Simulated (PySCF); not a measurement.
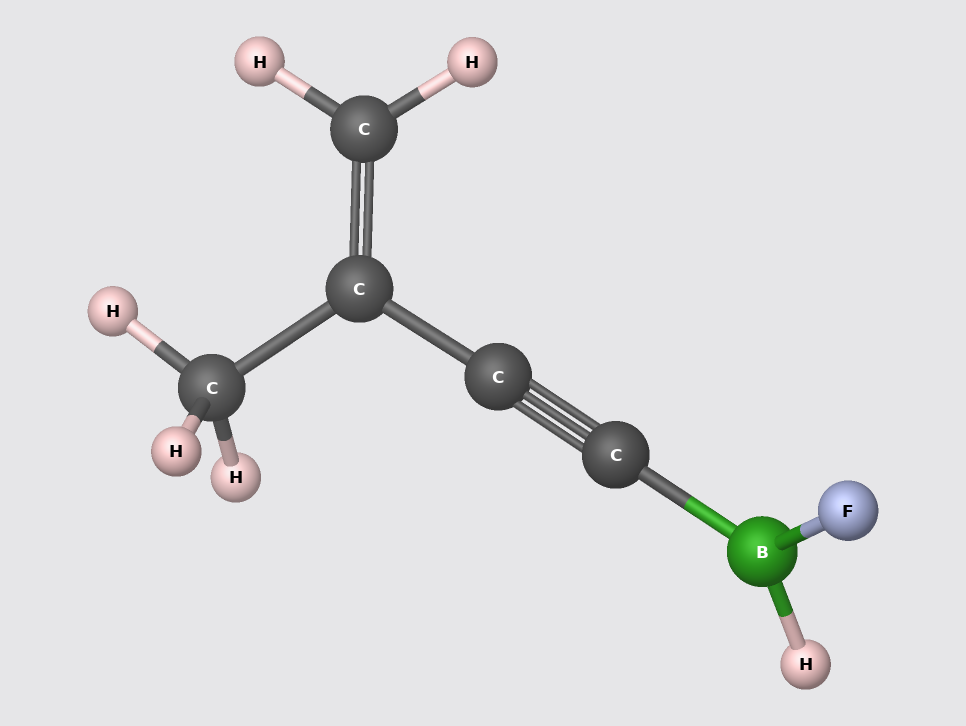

Rendered structure (ball-and-stick style). Multiple sticks mark multiple bonds (one Kekulé form).

The computed structure is the end point of a GFN2-xTB optimisation. No frequency run is at hand to confirm it as a minimum.

Identify the structure.

Formula C₅H₆BF. As SMILES it reads `C=C(C)C#CBF`. It has no ring. Among its groups: alkene, alkyne, B–H bond. The point group is C1. Coordination: 2 C trigonal planar; 1 C tetrahedral; 2 C linear; 1 B trigonal planar.

The parts below concern this one geometry. Atoms keep their numbers from picture to picture.

**Shape**

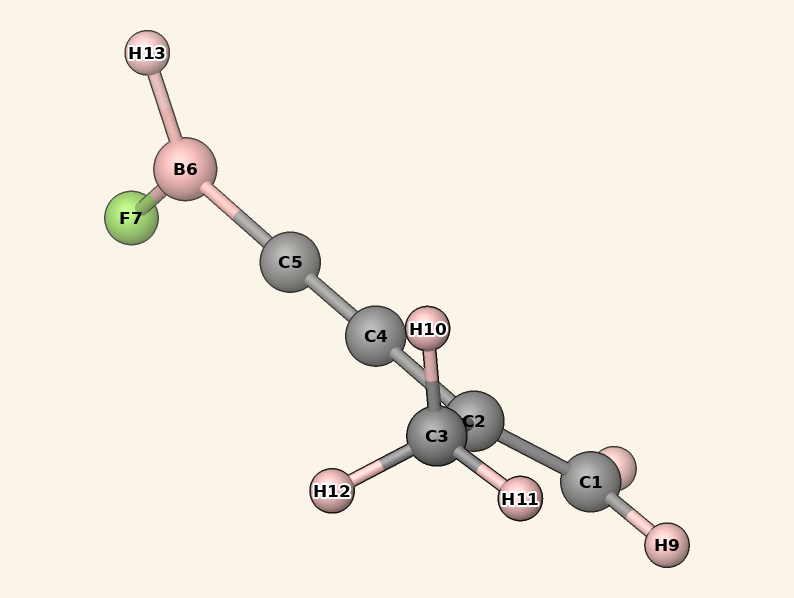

C2 lies behind C3. The molecule seen a little off the C3–C2 bond, C3 in front. Atoms fade into the background with distance from the viewer. No frequency run is at hand to confirm it as a minimum.

What is the torsion angle H10–C3–C2–C1? The sign is positive where the front bond must turn clockwise to cover the back bond.

123°, anticlinal.

**Quadrupole coupling**

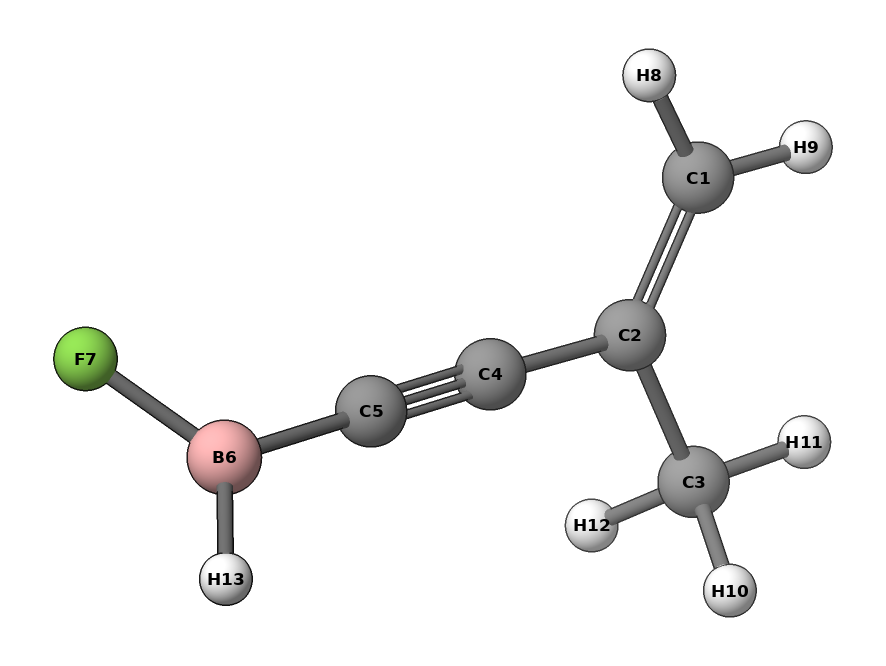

No frequency run is at hand to confirm it as a minimum. Electric field gradients from the ground-state density, B3LYP/pcJ-1 (PySCF 2.14.0), non-relativistic apart from any core potentials.

Give the largest field-gradient component, the quadrupole coupling constant and the asymmetry for 11B at B6 (Q = 40.59 mb), 2H at H8 (Q = 2.86 mb), 2H at H9 (Q = 2.86 mb).

| atom | V_zz (a.u.) | e²qQ/h (MHz) | η |
| --- | --- | --- | --- |
| B6 | 0.423 | 4.03 | 0.60 |
| H8 | 0.323 | 0.217 | 0.06 |
| H9 | 0.324 | 0.218 | 0.06 |

**Spin–spin coupling**

No frequency run is at hand to confirm it as a minimum. Method: B3LYP/pcJ-1 indirect spin-spin coupling, non-relativistic, gas phase (PySCF 2.14.0). Isotopes: 11B, 13C, 19F, 1H.

Give the spin–spin coupling constants of these pairs, with the number of bonds between them: C5/B6, B6/H13, B6/F7, C4/B6, C5/F7, F7/H13.

| pair | bonds apart | J (Hz) |
| --- | --- | --- |
| C5, B6 | 1 | 112.9 |
| B6, H13 | 1 | 163.9 |
| B6, F7 | 1 | −157.1 |
| C4, B6 | 2 | 23.1 |
| C5, F7 | 2 | 25.0 |
| F7, H13 | 2 | 67.9 |

Density functionals are unreliable for couplings to fluorine, so those rows may be far off.

**Electronic properties**

No frequency run is at hand to confirm it as a minimum. Level of theory: B3LYP/pcJ-1, gas phase (PySCF 2.14.0).

Computed properties:

- dipole moment: 2.63 D
- HOMO energy (Kohn–Sham orbital): −7.10 eV
- LUMO energy (Kohn–Sham orbital): −2.07 eV
- HOMO–LUMO gap: 5.03 eV

The geometry is semi-empirical. Around B such bond lengths and angles can be off by a tenth of an ångström or more and by several degrees, and values that hang on the shape move with them.

The B3LYP/pcJ-1 indirect spin-spin coupling run behind this (13 atoms in its input) took 84 s on one thread of Arm Neoverse N1, with a peak memory of 0.9 GiB. The host was shared with other jobs.
